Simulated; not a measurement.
**Pt: one candidate of a structure search**

Where does this trial cell of Pt go when cell and atoms are let free?

Computed with an electronic-structure code (DFT PBE, scalar-relativistic, plane waves, PAW, unless a step's input says otherwise).

## 1. The structure to begin with

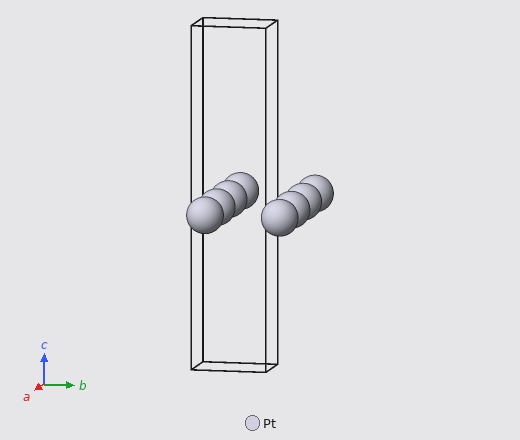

The starting structure, seen slightly off an axis (platinum light grey). 3×2×1 cells are drawn. Atoms on the faces are drawn again on the opposite ones.

Coordinates:

```cif
data_structure
_symmetry_space_group_name_H-M 'Pmmm'
_symmetry_Int_Tables_number 47
_cell_length_a 2.1791
_cell_length_b 3.0759
_cell_length_c 14.0000
_cell_angle_alpha 90.000
_cell_angle_beta 90.000
_cell_angle_gamma 90.000
_cell_volume 93.84
loop_
_atom_site_label
_atom_site_type_symbol
_atom_site_symmetry_multiplicity
_atom_site_Wyckoff_symbol
_atom_site_fract_x
_atom_site_fract_y
_atom_site_fract_z
_atom_site_occupancy
Pt1 Pt 1 g 0.00000 0.50000 0.50000 1
```

A structure generator made this guess: random sheet by layer group and Wyckoff sites. Lengths come from tabulated atomic sizes and are only a guess.

It is a sheet, periodic along a and b, with vacuum along c; volumes and pressures of the box carry no meaning, and space groups named for it are those of the box.

## 2. A first look at the guess

input.yaml

```yaml
crystal:
  lattice:
    - [2.179061, 0.0, 0.0]
    - [0.0, 3.07591, 0.0]
    - [0.0, 0.0, 14.0]
  atoms:
    - { symbol: Pt, position: [0.0, 0.5, 0.5] }
  periodic: [true, true, false]
basis:
  ecutwfc: 420
kpoints:
  mp_grid: { grid: [8, 6, 1] }
hamiltonian:
  xc: pbe
scf:
  occupations: { method: gaussian, width: 0.1 }
  lower_state_search: "off"
output:
  forces: true
  stress: true
  eigenvalues: true
```

The run is started by

```console
dft run input.yaml --threads 1 --pin off --max-ram 2048MiB --backend cpu --events-out ev --progress --plain --runs-dir out
```

Standard output (excerpt; [...] marks lines left out):

```text
Warning: crystal.periodic: the lattice vector that does not repeat stood 0.000° off the slab's normal, 14.000 Å along it as the deck builds it. The run solves the slab on a vector along the normal, 23.800 Å long, with every atom where it was (on the deck's vector they left 14.00 Å outside [...]
Warning: RAYON_NUM_THREADS=1 ignored (pool sized by the plan → 1); use --threads N
[...]
Pseudopotentials: kind: paw
Pseudopotential: Pt, paw, valence charge 18, recommended cutoff 420 eV (normal), Pt.paw
Functional definition: PBE
[...]
Crystal: 1 atoms, lattice volume = 159.522 Å³
Basis set: ecut = 420 eV, 3115 PW (Γ), exchange–correlation on 30×48×320 points (8 copies of the dense FFT grid, shifted against one another)
Bands: 13, of which v1, the nominal top of the filled ones, is band 9 counted from 1 (8 counted from 0)
Symmetry: 8 space group operations
[...]
SCF iter   8: F=-12520.558031 eV  HF=-12520.558031 eV  |F-HF|=2.45e-7  |Δ(HF+E_count)|=   8.06e-7  Δρ=4.53e-6  dr2=2.16e-8  ethr=5.56e-10  ⟨swp⟩=14.8  Hψ=1750  notcnv=0
[...]
SCF converged after 8 iterations
Free energy (F): -12520.558031 eV
[...]
E sigma→0 (E₀):  -12520.548429 eV
Entropy (-TS):   -0.019203 eV (-19.203 meV/atom)
Fermi energy:    -5.909928 eV
[...]
--- Forces (eV/Å), atoms counted from 1 ---
  atom   1  Pt     0.00000000     0.00000000     0.00000000
[...]
--- 2D stress c σ (N/m, compression-positive) ---
       31.688703      -0.000000       0.000000
       -0.000000      -7.250097      -0.000000
        0.000000       0.000000       0.000000
  P = ½ c Tr σ = 12.2193 N/m
--- Band table (eV; the first three rows and the last of 20) ---
  k-point 0: bands = ["-104.0928", "-58.1199", "-57.8306", "-57.7433", "-14.7662", "-11.2226", "-8.5393", "-7.6505", "-4.4276", "-4.3796", "-4.1706", "-0.2753", "0.1398"]
[...]
```

Wall time 3.2 s (1 thread of Arm Neoverse V1, shared host); peak memory 0.34 GiB.

From the probe: largest force 0.00 eV/Å, gap on this mesh none (metal). A cheap, loose relaxation comes first.

(Part 1 of 3 ends here.)
